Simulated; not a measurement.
```xyz
10

B    -0.4742    0.4567   -0.8094
O     0.5414    0.2252   -2.0018
N     0.1707   -0.2020    0.1492
C    -0.1466   -0.5137    1.5053
H     1.0260   -0.2458   -1.1586
H    -1.4508    1.0885   -1.0623
H     1.0038    1.0207   -2.2940
H    -0.1903   -1.5982    1.6561
H     0.6269   -0.1358    2.1832
H    -1.1069   -0.0956    1.8321
```

A transition-state structure; geometry: PBE0-D4/def2-TZVP.

These are results of an electronic-structure code, RKS PBE0-D4/def2-TZVPP, not measurements.

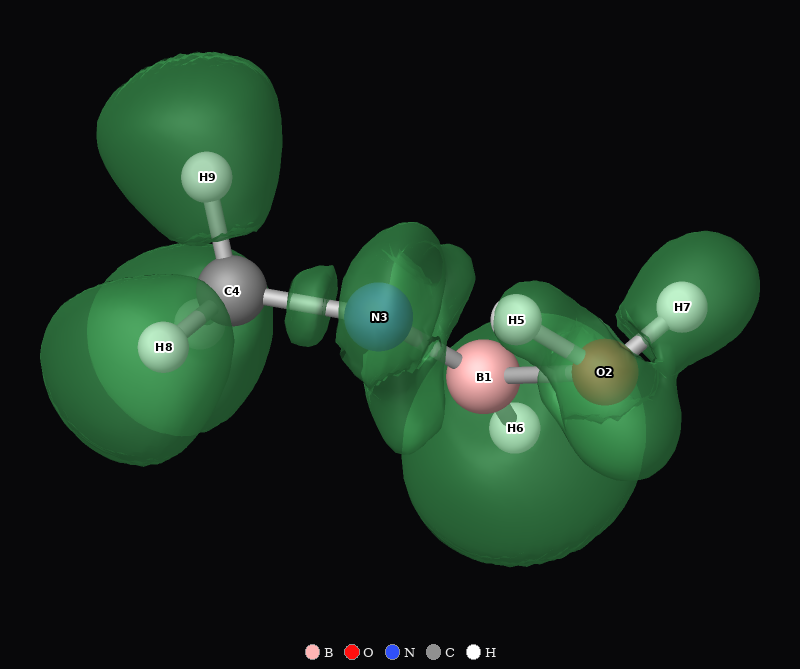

CH6BNO. Isosurface of the ELF at 0.8 (green), seen at an oblique angle. Only the valence region is drawn (cores and ρ < 0.01 e/Å³ removed).

**Identify the bonds, lone pairs and shells in this picture.**

The ELF exceeds this value in one region between bonded C–N atoms (shared pairs), four regions around hydrogen nuclei, one region on N in which the atom's valence shell and bonds are merged and one joined region spread over several atoms (H, O), in which their bonds and any lone pairs are merged. Profiles from the grid: B–N (1.33 Å): the ELF peaks at about 0.90 between the atoms: a short, strongly polar bond. C–N (1.43 Å): the ELF peaks at about 0.95 between the atoms (a shared electron pair).

Run time: the PBE0-D4/def2-TZVPP run behind this (10 atoms in its input) took 4.1 s on 4 threads of Intel Xeon at 2.5 GHz. The command was `dft run in.yaml --threads 4 --pin off --events-out ev --progress --plain --max-ram 9574MiB`. The host was shared with other jobs. The program was a development build.
